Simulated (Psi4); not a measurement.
# SiH2O2 (SMILES O[Si]O) at BHLYP/aug-cc-pVDZ

Aim: the energy change on altering one bond length of SiH2O2 at BHLYP/aug-cc-pVDZ, from 2 runs. 

The calculation is run with Psi4 1.11.

2 further runs of the same task are left out: 2 set aside as unsound or not needed.

## Step 1: The molecule

SiH2O2 has 5 atoms, charge 0, and is taken as a singlet. SMILES: `O[Si]O`. The coordinates come from a PBE0-D4/def2-TZVP relaxation. This is one conformer, not always the lowest.

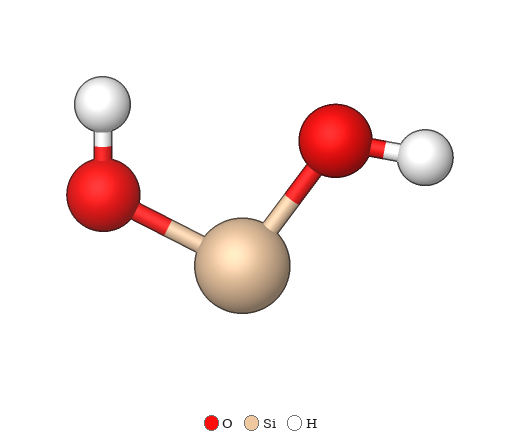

Viewed from a chosen angle; oxygen red, silicon light orange, hydrogen white.

## Step 2: Energy and gradient at BHLYP/aug-cc-pVDZ

run.py reads:

```python
import psi4

psi4.set_memory(2200000000)
psi4.set_num_threads(1)
psi4.set_output_file('psi4.out', False)

geom = psi4.geometry("""
O     -2.72725274    -0.19955508    -0.51967468
Si    -0.40062194    -1.49534028     1.07279752
O      1.95775627     0.35432365     0.12963521
H     -2.32795361     1.22624328    -1.58000001
H      3.59255834    -0.02475541     0.81900730
units au
symmetry c1
""")

options = {'basis': 'aug-cc-pVDZ', 'puream': True, 'e_convergence': 1e-09, 'd_convergence': 1e-08, 'scf_type': 'pk', 'dft_radial_points': 99, 'dft_spherical_points': 590}
psi4.set_options(options)

E, wfn = psi4.gradient("bhhlyp", molecule=geom, return_wfn=True)
print('gradient / Eh bohr^-1')
print(E.np.round(6))
print(f'energy = {wfn.energy():.10f} Eh')
```

Run with:

```
$ python run.py
```

psi4.out:

```text
[...]
  Running in c1 symmetry.
[...]
  Nuclear repulsion =  103.646253707904961
[...]
  Multiplicity = 1
[...]
  Nalpha       = 16
  Nbeta        = 16
[...]
    Number of basis functions: 91
[...]
   @RKS iter   1:  -440.88464101990741   -5.06651e-01   9.20104e-03 ADIIS/DIIS
[...]
   @RKS iter  11:  -441.15285505773875   -8.52651e-13   2.50209e-09 DIIS
[...]
    Orbital Energies [Eh]
    ---------------------
    Doubly Occupied:
       1A    -67.206831     2A    -19.715395     3A    -19.708500
       4A     -5.653414     5A     -3.916669     6A     -3.915755
       7A     -3.912422     8A     -1.170499     9A     -1.140920
      10A     -0.655798    11A     -0.609386    12A     -0.489894
      13A     -0.455023    14A     -0.451759    15A     -0.412093
      16A     -0.302871
[...]
  @RKS Final Energy:  -441.15285505773875
   => Energetics <=
    Nuclear Repulsion Energy =            103.6462537079049611
    One-Electron Energy =                -815.7824527748299488
    Two-Electron Energy =                 291.0231771412081798
    DFT Exchange-Correlation Energy =     -20.0398331320219434
    Empirical Dispersion Energy =           0.0000000000000000
    VV10 Nonlocal Energy =                  0.0000000000000000
    Total Energy =                       -441.1528550577387477
[...]
 Multipole Moments:
 ------------------------------------------------------------------------------------
     Multipole            Electronic (a.u.)      Nuclear  (a.u.)        Total (a.u.)
 ------------------------------------------------------------------------------------
 L = 1.  Multiply by 2.5417464519 to convert [e a0] to [Debye]
 Dipole X            :         -0.3140582            0.9827718            0.6687136
 Dipole Y            :         -0.9868273            1.2000747            0.2132475
 Dipole Z            :          0.7244108           -0.7406014           -0.0161906
 Magnitude           :                                                    0.7020787
[...]
  -Total Gradient:
     Atom            X                  Y                   Z
    ------   -----------------  -----------------  -----------------
       1        0.009815975789    -0.014479396959     0.014023350647
       2       -0.000368580236     0.019274720619    -0.015678731468
       3       -0.018058280606    -0.007964976362     0.002214210001
       4        0.002290654832     0.005530653786    -0.003949020879
       5        0.006293308158    -0.002360104823     0.003383180763
[...]
```

Standard output:

```text
gradient / Eh bohr^-1
[[ 0.009816 -0.014479  0.014023]
 [-0.000369  0.019275 -0.015679]
 [-0.018058 -0.007965  0.002214]
 [ 0.002291  0.005531 -0.003949]
 [ 0.006293 -0.00236   0.003383]]
energy = -441.1528550577 Eh
```

It took 33 s on 1 thread of Intel Xeon Platinum 8259CL at 2.50GHz (Skylake/Cascade Lake), shared host; peak memory 1.2 GiB.

## Step 3: The distorted shape: a single-point energy at BHLYP/aug-cc-pVDZ

h2o2si.inp reads:

```
memory 2200 MB

molecule molecule1 {
  0 1
  O
  Si 1 R2
  O 2 R3 1 A3
  H 1 R4 2 A4 3 D4
  H 3 R5 2 A5 1 D5

  R2 = 1.642005
  R3 = 1.662725
  A3 = 99.37596
  R4 = 0.963717
  A4 = 117.47399
  D4 = 0.02945
  R5 = 1.4401
  A5 = 116.05776
  D5 = 179.99843
  symmetry c1
  no_reorient
  no_com
}

set {
  basis                aug-cc-pVDZ
  puream               true
  e_convergence        1e-09
  d_convergence        1e-08
  scf_type             pk
  dft_radial_points    99
  dft_spherical_points 590
}

result, w = energy("bhhlyp", return_wfn=True)
oeprop(w, "DIPOLE", "MULLIKEN_CHARGES", "MAYER_INDICES", title="BHHLYP")
```

Run with:

```
$ psi4 -n 1 h2o2si.inp h2o2si.out
```

h2o2si.out:

```text
[...]
  Running in c1 symmetry.
[...]
  Nuclear repulsion =  101.538270437507393
[...]
  Multiplicity = 1
[...]
  Nalpha       = 16
  Nbeta        = 16
[...]
    Number of basis functions: 91
[...]
   @RKS iter   1:  -440.72988428798169   -5.63332e-01   9.57119e-03 ADIIS/DIIS
[...]
   @RKS iter  12:  -441.05641083063983   -4.83169e-12   4.87911e-09 DIIS
[...]
    Orbital Energies [Eh]
    ---------------------
    Doubly Occupied:
       1A    -67.201051     2A    -19.735117     3A    -19.706963
       4A     -5.647715     5A     -3.910863     6A     -3.909954
       7A     -3.906857     8A     -1.156553     9A     -1.093035
      10A     -0.634552    11A     -0.546933    12A     -0.468571
      13A     -0.447488    14A     -0.436875    15A     -0.403113
      16A     -0.295938
[...]
  @RKS Final Energy:  -441.05641083063983
   => Energetics <=
    Nuclear Repulsion Energy =            101.5382704375073928
    One-Electron Energy =                -811.8585509547056063
    Two-Electron Energy =                 289.2262561278082558
    DFT Exchange-Correlation Energy =     -19.9623864412499472
    Empirical Dispersion Energy =           0.0000000000000000
    VV10 Nonlocal Energy =                  0.0000000000000000
    Total Energy =                       -441.0564108306398339
[...]
 Multipole Moments:
 ------------------------------------------------------------------------------------
     Multipole            Electronic (a.u.)      Nuclear  (a.u.)        Total (a.u.)
 ------------------------------------------------------------------------------------
 L = 1.  Multiply by 2.5417464519 to convert [e a0] to [Debye]
 Dipole X            :          0.0000853           -0.0003662           -0.0002810
 Dipole Y            :          1.1517749           -1.8377075           -0.6859326
 Dipole Z            :          0.3386868            0.2724885            0.6111753
 Magnitude           :                                                    0.9187159
[...]
  Mulliken Charges: (a.u.)
   Center  Symbol    Alpha    Beta     Spin     Total
       1     O     4.31764  4.31764  0.00000 -0.63528
       2    SI     6.49104  6.49104  0.00000  1.01792
       3     O     4.44813  4.44813  0.00000 -0.89627
       4     H     0.43308  0.43308  0.00000  0.13384
       5     H     0.31011  0.31011  0.00000  0.37979
   Total alpha = 16.00000, Total beta = 16.00000, Total charge = -0.00000
  Mayer Bond Indices:
[...]
```

It took 17 s on 1 thread of Intel Xeon Platinum 8259CL at 2.50GHz (Skylake/Cascade Lake), shared host; peak memory 1.2 GiB.

## Step 4: What came out

Level: BHLYP/aug-cc-pVDZ.

| quantity | value |
| --- | --- |
| first shape: total energy | -441.15286 Eh |
| first shape: dipole moment | 1.78 D |
| first shape: HOMO energy | -8.24 eV |
| first shape: LUMO energy | -0.45 eV |
| first shape: HOMO–LUMO gap | 7.80 eV |
| first shape: largest force on an atom | 1.278 eV/Å |
| distorted shape: total energy | -441.05641 Eh |
| distorted shape: dipole moment | 2.34 D |
| distorted shape: HOMO energy | -8.05 eV |
| distorted shape: LUMO energy | -1.63 eV |
| distorted shape: HOMO–LUMO gap | 6.42 eV |
| energy change with the O3–H5 bond stretched from 0.960 to 1.440 Å | 2.624 eV |

**Reading.** With the O3–H5 bond stretched from 0.960 to 1.440 Å the energy rises by 2.62 eV (253 kJ/mol). The first shape isn't relaxed at this level, so the change isn't measured from a minimum. The largest force (first shape) is 1.28 eV/Å: the shape isn't a stationary point for this species at this level.
